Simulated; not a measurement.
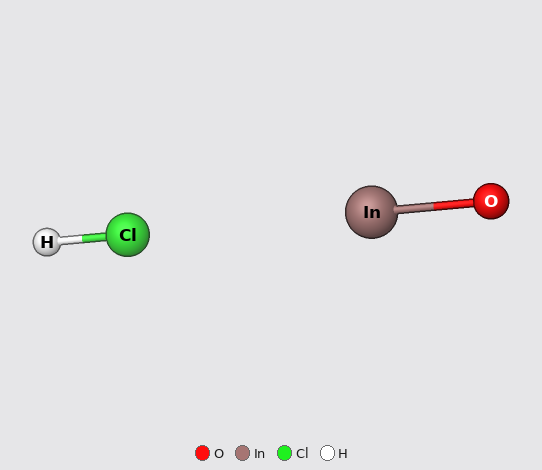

Ball-and-stick drawing of a structure. Every bond is drawn as one stick, whatever its order.

Charge −1, singlet. Computed geometry: PBE0-D4/def2-TZVPD optimisation. No frequency run is at hand to confirm it as a minimum.

Question: Give the formula.

Answer: ClHInO⁻, 4 atoms: 1 chlorine, 1 hydrogen, 1 indium and 1 oxygen. Judged by distances it falls into 2 fragments: InO, HCl.

Question: What is the point group of this geometry?

Answer: C∞v.

Question: How many atoms are distinct by symmetry?

Answer: 4: 1 O, 1 In, 1 Cl, 1 H.

Question: How many bonds of each kind are drawn?

Answer: 1 In–O, 1 Cl–H. Sticks follow a distance rule.

Cost: the PBE0-D4/def2-TZVPD run behind this (4 atoms in its input) needed 34 s of wall time on 2 threads of Arm Neoverse V1. The host was shared, so the time is rough. The program was a development build.
